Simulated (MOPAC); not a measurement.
**Energy and gradient calculation of BSiNH6O2**

- system: BSiNH6O2, SMILES NB(O)O[SiH3]
- method: PM7-HH, closed shell, dispersion built in, COSMO solvent toluene (MOPAC 23.2.5)

The geometry comes from this level: GFN2-xTB.

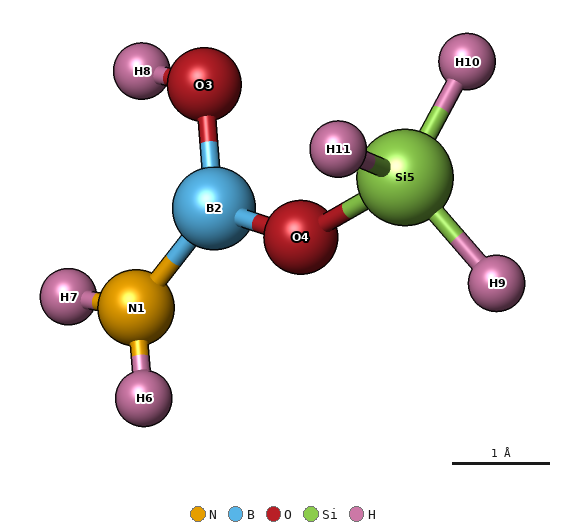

*The structure as given in the input (ball-and-stick view, seen at a tilt; atoms are numbered from 1 in the order of the input).*

Bond lengths as drawn: B–N 1.41 Å, B–O 1.35 to 1.37 Å, H–N 1.00 Å, H–O 0.96 Å, H–Si 1.46 to 1.47 Å and O–Si 1.61 Å.

## Input file (input.mop)
```
pm7-hh 1scf gradients charge=0 eps=2.37 bonds precise aux(precision=6) threads=1


N      1.013630 1     1.552050 1    -0.791860 1
B      0.098220 1     0.767770 1    -0.059080 1
O     -0.901840 1     1.325450 1     0.687790 1
O      0.225810 1    -0.572440 1    -0.097050 1
Si    -0.447980 1    -1.961850 1     0.359810 1
H      1.744540 1     1.135490 1    -1.337490 1
H      1.005420 1     2.554360 1    -0.834080 1
H     -0.926280 1     2.280890 1     0.681540 1
H      0.716200 1    -2.843180 1     0.463810 1
H     -1.162380 1    -1.863160 1     1.633310 1
H     -1.365320 1    -2.375390 1    -0.706710 1
```

Machine: 1 thread of Intel Xeon (Granite Rapids), 64 GiB of memory available, shared host.

Launched with:
```bash
mopac input.mop
```

## The program's output
```
MOPAC v23.2.5
PM7-HH CALCULATION RESULTS

 *  PM7        - The PM7 Hamiltonian to be used
 *
 *
 *
 *                 CHARGE ON SYSTEM = 0
 *
 *
 *
 *  EPS=2.37   - USE COSMO IMPLICIT SOLVATION MODEL
 *  PRECISE    - TIGHTER CRITERIA TO BE USED
 *  1SCF       - DO 1 SCF AND THEN STOP
 *  THREADS=1  - MULTI-THREADING NOT USED
 *  AUX        - OUTPUT AUXILIARY INFORMATION
 *  GRADIENTS  - ALL GRADIENTS TO BE PRINTED
 *  BONDS      - FINAL BOND-ORDER MATRIX TO BE PRINTED
pm7-hh 1scf gradients charge=0 eps=2.37 bonds precise aux(precision=6) threads=1

   ATOM   CHEMICAL          X               Y               Z
  NUMBER   SYMBOL      (ANGSTROMS)     (ANGSTROMS)     (ANGSTROMS)

     1       N          1.01363000  *   1.55205000  *  -0.79186000  *
     2       B          0.09822000  *   0.76777000  *  -0.05908000  *
     3       O         -0.90184000  *   1.32545000  *   0.68779000  *
     4       O          0.22581000  *  -0.57244000  *  -0.09705000  *
     5      Si         -0.44798000  *  -1.96185000  *   0.35981000  *
     6       H          1.74454000  *   1.13549000  *  -1.33749000  *
     7       H          1.00542000  *   2.55436000  *  -0.83408000  *
     8       H         -0.92628000  *   2.28089000  *   0.68154000  *
     9       H          0.71620000  *  -2.84318000  *   0.46381000  *
    10       H         -1.16238000  *  -1.86316000  *   1.63331000  *
    11       H         -1.36532000  *  -2.37539000  *  -0.70671000  *

          CARTESIAN COORDINATES

    NO.       ATOM           X           Y           Z

     1         N          1.0136      1.5520     -0.7919
     2         B          0.0982      0.7678     -0.0591
     3         O         -0.9018      1.3255      0.6878
     4         O          0.2258     -0.5724     -0.0970
     5        Si         -0.4480     -1.9619      0.3598
     6         H          1.7445      1.1355     -1.3375
     7         H          1.0054      2.5544     -0.8341
     8         H         -0.9263      2.2809      0.6815
     9         H          0.7162     -2.8432      0.4638
    10         H         -1.1624     -1.8632      1.6333
    11         H         -1.3653     -2.3754     -0.7067

           Empirical Formula: H6 N O2 B Si  =    11 atoms

      MOLECULAR POINT GROUP   :   C1

      RHF CALCULATION, NO. OF DOUBLY OCCUPIED LEVELS = 15

 -------------------------------------------------------------------------------
 pm7-hh 1scf gradients charge=0 eps=2.37 bonds precise aux(precision=6) threads=1

     1SCF WAS SPECIFIED, SO BFGS WAS NOT USED
     SCF FIELD WAS ACHIEVED

                              PM7-HH CALCULATION

          FINAL HEAT OF FORMATION =       -196.12827 KCAL/MOL =    -820.60068 KJ/MOL
          VAN DER WAALS AREA      =        132.55 SQUARE ANGSTROMS

          DIELECTRIC ENERGY       =         -0.18647 EV
          COSMO AREA              =        132.55 SQUARE ANGSTROMS
          COSMO VOLUME            =        120.14 CUBIC ANGSTROMS

          GRADIENT NORM           =         96.74594          =       29.17000 PER ATOM
          IONIZATION POTENTIAL    =          9.699969 EV
          HOMO LUMO ENERGIES (EV) =         -9.700  0.792
          NO. OF FILLED LEVELS    =         15
          MOLECULAR WEIGHT        =         90.9484         POINT GROUP:  C1

          MOLECULAR DIMENSIONS (Angstroms)

            Atom       Atom       Distance
            H     9    H     7     5.55892
            H     6    H     8     3.50284
            H    11    H     7     2.14111

          SCF CALCULATIONS        =          2

          WALL-CLOCK TIME         =      0.016 SECONDS
          COMPUTATION TIME        =      0.009 SECONDS

          LARGEST ATOMIC GRADIENTS

          Atom     Label                     Cartesian Gradients           Cartesian Coordinates       |Gradient|
                                           X          Y          Z        X          Y          Z

             4       O                   6.008     56.328     -5.318    0.22581   -0.57244   -0.09705     56.896
             3       O                  36.168    -24.080    -26.788   -0.90184    1.32545    0.68779     51.045
             2       B                 -36.973    -17.830     29.461    0.09822    0.76777   -0.05908     50.526
             5      Si                 -12.151    -20.205      9.617   -0.44798   -1.96185    0.35981     25.463
             8       H                   6.621     -4.689     -5.020   -0.92628    2.28089    0.68154      9.541
             1       N                  -5.003     -2.561      4.341    1.01363    1.55205   -0.79186      7.101
             6       H                  -1.719      6.696      0.936    1.74454    1.13549   -1.33749      6.976
             7       H                   4.881     -1.961     -3.972    1.00542    2.55436   -0.83408      6.591
             9       H                   5.223      3.572     -1.368    0.71620   -2.84318    0.46381      6.473
            11       H                  -1.732      2.448     -4.307   -1.36532   -2.37539   -0.70671      5.248

       FINAL  POINT  AND  DERIVATIVES

   PARAMETER     ATOM    TYPE            VALUE        GRADIENT
      1          1  N    CARTESIAN X     1.013630     -5.002909  KCAL/ANGSTROM
      2          1  N    CARTESIAN Y     1.552050     -2.560531  KCAL/ANGSTROM
      3          1  N    CARTESIAN Z    -0.791860      4.341015  KCAL/ANGSTROM
      4          2  B    CARTESIAN X     0.098220    -36.972785  KCAL/ANGSTROM
      5          2  B    CARTESIAN Y     0.767770    -17.829923  KCAL/ANGSTROM
      6          2  B    CARTESIAN Z    -0.059080     29.461094  KCAL/ANGSTROM
      7          3  O    CARTESIAN X    -0.901840     36.168183  KCAL/ANGSTROM
      8          3  O    CARTESIAN Y     1.325450    -24.080243  KCAL/ANGSTROM
      9          3  O    CARTESIAN Z     0.687790    -26.787810  KCAL/ANGSTROM
     10          4  O    CARTESIAN X     0.225810      6.007961  KCAL/ANGSTROM
     11          4  O    CARTESIAN Y    -0.572440     56.327512  KCAL/ANGSTROM
     12          4  O    CARTESIAN Z    -0.097050     -5.317747  KCAL/ANGSTROM
     13          5 Si    CARTESIAN X    -0.447980    -12.151482  KCAL/ANGSTROM
     14          5 Si    CARTESIAN Y    -1.961850    -20.204559  KCAL/ANGSTROM
     15          5 Si    CARTESIAN Z     0.359810      9.617086  KCAL/ANGSTROM
     16          6  H    CARTESIAN X     1.744540     -1.718873  KCAL/ANGSTROM
     17          6  H    CARTESIAN Y     1.135490      6.695904  KCAL/ANGSTROM
     18          6  H    CARTESIAN Z    -1.337490      0.935600  KCAL/ANGSTROM
     19          7  H    CARTESIAN X     1.005420      4.880941  KCAL/ANGSTROM
     20          7  H    CARTESIAN Y     2.554360     -1.960703  KCAL/ANGSTROM
     21          7  H    CARTESIAN Z    -0.834080     -3.971916  KCAL/ANGSTROM
     22          8  H    CARTESIAN X    -0.926280      6.621110  KCAL/ANGSTROM
     23          8  H    CARTESIAN Y     2.280890     -4.688785  KCAL/ANGSTROM
     24          8  H    CARTESIAN Z     0.681540     -5.020270  KCAL/ANGSTROM
     25          9  H    CARTESIAN X     0.716200      5.222716  KCAL/ANGSTROM
     26          9  H    CARTESIAN Y    -2.843180      3.571772  KCAL/ANGSTROM
     27          9  H    CARTESIAN Z     0.463810     -1.367609  KCAL/ANGSTROM
     28         10  H    CARTESIAN X    -1.162380     -1.323145  KCAL/ANGSTROM
     29         10  H    CARTESIAN Y    -1.863160      2.281561  KCAL/ANGSTROM
     30         10  H    CARTESIAN Z     1.633310      2.417508  KCAL/ANGSTROM
     31         11  H    CARTESIAN X    -1.365320     -1.731719  KCAL/ANGSTROM
     32         11  H    CARTESIAN Y    -2.375390      2.447992  KCAL/ANGSTROM
     33         11  H    CARTESIAN Z    -0.706710     -4.306954  KCAL/ANGSTROM

   ATOM   CHEMICAL          X               Y               Z
  NUMBER   SYMBOL      (ANGSTROMS)     (ANGSTROMS)     (ANGSTROMS)

     1       N          1.01363000  *   1.55205000  *  -0.79186000  *
     2       B          0.09822000  *   0.76777000  *  -0.05908000  *
     3       O         -0.90184000  *   1.32545000  *   0.68779000  *
     4       O          0.22581000  *  -0.57244000  *  -0.09705000  *
     5      Si         -0.44798000  *  -1.96185000  *   0.35981000  *
     6       H          1.74454000  *   1.13549000  *  -1.33749000  *
     7       H          1.00542000  *   2.55436000  *  -0.83408000  *
     8       H         -0.92628000  *   2.28089000  *   0.68154000  *
     9       H          0.71620000  *  -2.84318000  *   0.46381000  *
    10       H         -1.16238000  *  -1.86316000  *   1.63331000  *
    11       H         -1.36532000  *  -2.37539000  *  -0.70671000  *

                             CARTESIAN COORDINATES

   1    N        1.013630000     1.552050000    -0.791860000
   2    B        0.098220000     0.767770000    -0.059080000
   3    O       -0.901840000     1.325450000     0.687790000
   4    O        0.225810000    -0.572440000    -0.097050000
   5   Si       -0.447980000    -1.961850000     0.359810000
   6    H        1.744540000     1.135490000    -1.337490000
   7    H        1.005420000     2.554360000    -0.834080000
   8    H       -0.926280000     2.280890000     0.681540000
   9    H        0.716200000    -2.843180000     0.463810000
  10    H       -1.162380000    -1.863160000     1.633310000
  11    H       -1.365320000    -2.375390000    -0.706710000

           Empirical Formula: H6 N O2 B Si  =    11 atoms

      MOLECULAR POINT GROUP   :   C1

                  EIGENVALUES
 -34.98049 -29.11658 -28.79176 -18.69892 -17.71773 -16.76602 -16.41889 -14.74902
 -14.60749 -13.47476 -12.67561 -12.32199 -11.40841 -11.27973  -9.69997   0.79226
   1.23804   2.73041   2.95891   3.11079   3.34740   4.42750   6.34498   6.85216
   7.32386   8.20589  22.28374  22.41739  23.17362  23.33489  24.56476

              NET ATOMIC CHARGES AND DIPOLE CONTRIBUTIONS

  ATOM NO.   TYPE          CHARGE      No. of ELECS.   s-Pop       p-Pop       d-Pop
    1          N          -0.593051        5.5931     1.52499     4.06806
    2          B           0.519479        2.4805     0.61601     1.86452
    3          O          -0.588921        6.5889     1.75843     4.83049
    4          O          -0.611748        6.6117     1.64350     4.96825
    5         Si           0.218117        3.7819     0.91726     2.66121     0.20341
    6          H           0.285342        0.7147     0.71466
    7          H           0.283466        0.7165     0.71653
    8          H           0.348145        0.6519     0.65186
    9          H           0.049820        0.9502     0.95018
   10          H           0.044737        0.9553     0.95526
   11          H           0.044614        0.9554     0.95539
 DIPOLE           X         Y         Z       TOTAL
 POINT-CHG.     0.616     0.631    -0.694     1.122
 HYBRID         0.448     1.211    -0.337     1.334
 SUM            1.064     1.841    -1.030     2.363

          ATOMIC ORBITAL ELECTRON POPULATIONS

     Atom    s        px        py        pz      x^2-y^2     xz        z^2       yz        xy
    1  N   1.52499   1.38064   1.18468   1.50274
    2  B   0.61601   0.62476   0.62283   0.61692
    3  O   1.75843   1.68395   1.38816   1.75838
    4  O   1.64350   1.77524   1.39775   1.79526
    5 Si   0.91726   0.99601   0.62873   1.03647   0.03393   0.03960   0.03071   0.03603   0.06316
    6  H   0.71466
    7  H   0.71653
    8  H   0.65186
    9  H   0.95018
   10  H   0.95526
   11  H   0.95539

          BONDING CONTRIBUTION OF EACH M.O.

  1.3667  1.2554  1.1819  1.8608  1.7040  1.9688  1.7933  1.8116  1.1272  1.1533
  1.3213  1.0838  1.1638  0.8976  0.7176 -1.8663 -1.2994 -1.8064 -1.9363 -1.8651
 -1.7902 -1.7428 -1.7923 -1.7462 -1.8172 -1.8528 -0.0622 -0.0855 -0.1981 -0.2236
 -0.3229

            (VALENCIES)   BOND ORDERS

     1  N     (3.184)     2  B 1.286     6  H 0.888     7  H 0.886     3  O 0.062     4  O 0.051

     2  B     (3.417)     1  N 1.286     3  O 1.041     4  O 1.012     5 Si 0.033     7  H 0.018     6  H 0.014

     3  O     (2.021)     2  B 1.041     8  H 0.860     1  N 0.062     4  O 0.043     6  H 0.010

     4  O     (2.124)     2  B 1.012     5 Si 0.961     1  N 0.051     3  O 0.043    10  H 0.014    11  H 0.013
                          9  H 0.012     8  H 0.011

     5 Si     (3.949)    10  H 0.981    11  H 0.979     9  H 0.978     4  O 0.961     2  B 0.033

     6  H     (0.919)     1  N 0.888     2  B 0.014     3  O 0.010

     7  H     (0.920)     1  N 0.886     2  B 0.018

     8  H     (0.879)     3  O 0.860     4  O 0.011

     9  H     (0.998)     5 Si 0.978     4  O 0.012

    10  H     (0.998)     5 Si 0.981     4  O 0.014

    11  H     (0.998)     5 Si 0.979     4  O 0.013

 *                    *
 * JOB ENDED NORMALLY *
 *                    *

 TOTAL JOB TIME:             0.02 SECONDS

 == MOPAC DONE ==
```

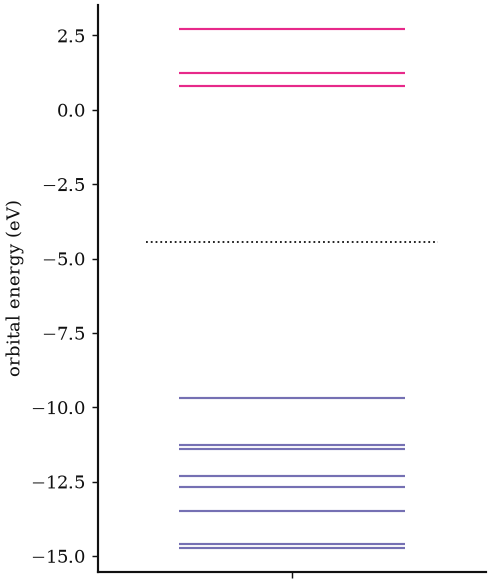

*Orbital energies near the frontier; the dotted line parts filled from empty levels, and levels within 0.02 eV of each other stand side by side.*

Highest filled −9.70 eV, lowest empty 0.79 eV, 10.49 eV apart.

## Key numbers

```json
{"quantity": "outcome", "value": "converged"}
{"quantity": "heat of formation", "value": "−196.13 kcal/mol"}
{"quantity": "basis functions", "value": "31"}
{"quantity": "largest force", "value": "2.467 eV/Å"}
{"quantity": "HOMO", "value": "−9.70 eV"}
{"quantity": "LUMO", "value": "0.79 eV"}
{"quantity": "dipole moment", "value": "2.36 D"}
{"quantity": "peak memory", "value": "0.07 GiB"}
```

## Remarks

MOPAC's energies along a path are heats of formation.
